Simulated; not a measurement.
H$_{6}$SSi$_{2}$···NH$_{3}$

Input file:

```
crystal:
  periodic: [false, false, false]
  atoms:
    - { symbol: Si, position_ang: [-1.065876, -0.865014, 0.670363] }
    - { symbol: S, position_ang: [-0.075815, -2.401002, -0.500033] }
    - { symbol: H, position_ang: [-2.189305, -0.380514, -0.207034] }
    - { symbol: H, position_ang: [-1.684892, -1.46852, 1.907479] }
    - { symbol: Si, position_ang: [0.427731, 0.856243, 1.238047] }
    - { symbol: H, position_ang: [0.336562, -0.216557, -1.960818] }
    - { symbol: "N", position_ang: [0.287178, 0.753959, -1.628997] }
    - { symbol: H, position_ang: [1.086649, -2.352251, 0.214448] }
    - { symbol: H, position_ang: [-0.063175, 2.218323, 0.847703] }
    - { symbol: H, position_ang: [1.824984, 0.59173, 0.750305] }
    - { symbol: H, position_ang: [0.526135, 0.84539, 2.753601] }
    - { symbol: H, position_ang: [1.117248, 1.240542, -1.993105] }
    - { symbol: H, position_ang: [-0.527624, 1.177672, -2.09176] }
basis:
  gaussian: { orbitals: def2-SVP }
hamiltonian:
  xc: pbe
  dispersion: d4
relax:
  f_tol: 0.03
  max_steps: 50
output:
  orbitals: {}
```

Command:

```sh
dft run input.yaml --threads 2 --pin off --max-ram 3072MiB --backend cpu --events-out ev --progress --plain --runs-dir out
```

The fields are those of the relaxed geometry.

Theory: RKS PBE-D4/def2-SVP.

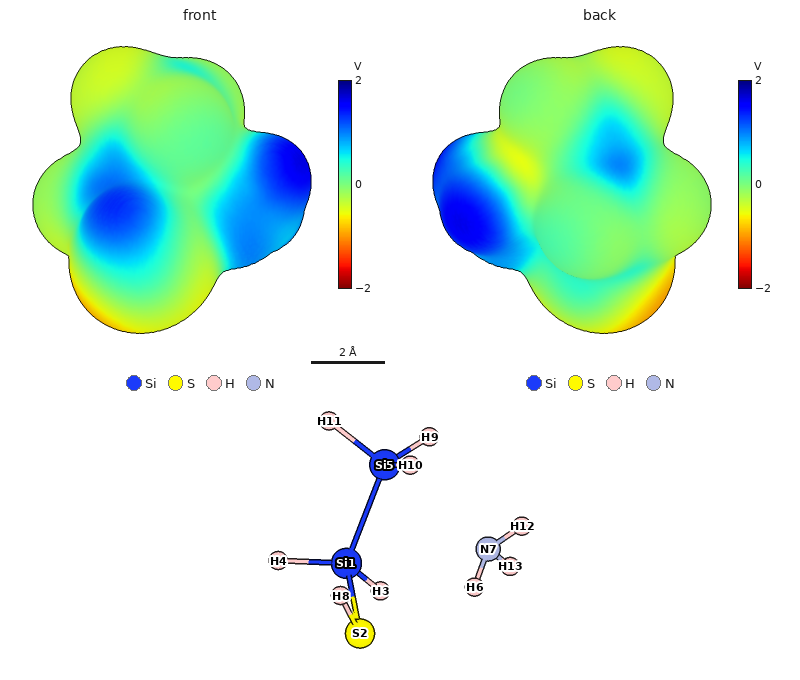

Figure 1. The electrostatic potential painted on the density surface at 0.002 e/bohr³, seen from the front and from behind; the colour scale runs from red (negative) to blue (positive). The bare structure is drawn below in the same view.

### Which sites attract a positive test charge, and which a negative one?

A positive charge is drawn to the negative regions and a negative charge to the positive ones. The most negative region (about −0.9 V) lies over S2, the most positive (about +1.6 V) over H12 and H13.

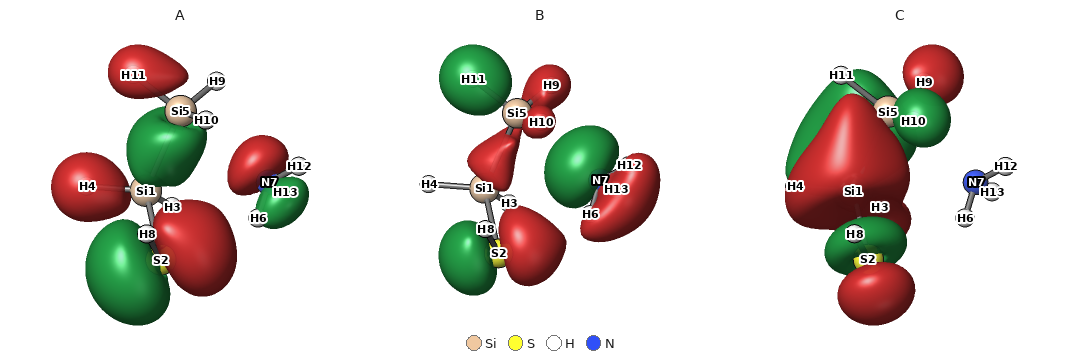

Figure 2. Three frontier orbitals at ±0.08 Å⁻³ᐟ² (green and red are the two phases), in no order.

### Order the three orbitals by energy and name them.

B is the HOMO−1 (−6.19 eV). By Hirshfeld shares it lies mainly on N7 (about 50 %), S2 (about 20 %), Si5 (about 5 %) and H11 (about 5 %). A is the HOMO (−5.82 eV). By Hirshfeld shares it lies mainly on S2 (about 55 %), Si1 (about 10 %), Si5 (about 10 %) and N7 (about 10 %). C is the LUMO (−0.99 eV). By Hirshfeld shares it lies mainly on Si1 (about 40 %), Si5 (about 25 %) and S2 (about 20 %).

### What is the HOMO–LUMO gap?

4.83 eV between the orbital energies.

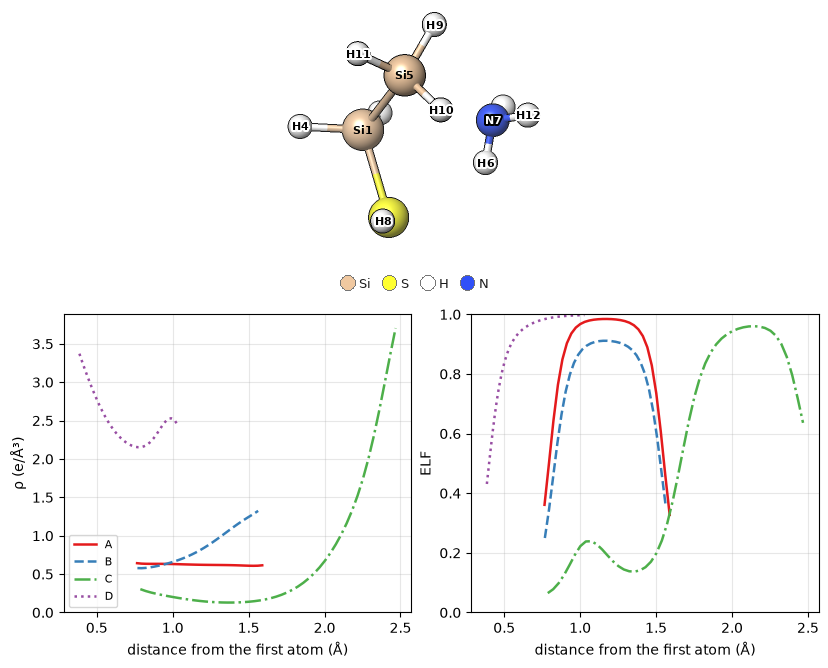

Figure 3. Electron density and ELF along straight lines between neighbouring atoms. The curves leave out the atomic cores. The structure is drawn too.

### Which curve belongs to which contact (N–H, Si–N, Si–S and Si–Si)? The first atom named is at distance zero.

Curve A: Si–Si (2.35 Å): the density is about 0.62 e/Å³ at the midpoint; the ELF peaks at about 1 between the atoms (localised, covalent bonding). Curve B: Si–S (2.19 Å): ρ at the midpoint is about 0.73 e/Å³, with its minimum of 0.58 e/Å³ about 0.8 Å from Si; the ELF peaks at about 0.90 between the atoms; a covalent bond. Curve C: Si5···N7 (2.86 Å): the density falls to about 0.13 e/Å³ on the way; the ELF is about 0.15 at the midpoint. Curve D: N–H (1.03 Å): ρ is about 2.7 e/Å³ halfway; the ELF climbs to about 1 towards the hydrogen, as it does in any bond to H: a covalent bond by its length.

Timing: the PBE-D4/def2-SVP relaxation behind this (13 atoms in its input) took 13 s of wall time on 2 threads of Arm Neoverse V2, with a peak memory of 0.15 GiB. The host was shared, so the time is rough. The program was a development build.
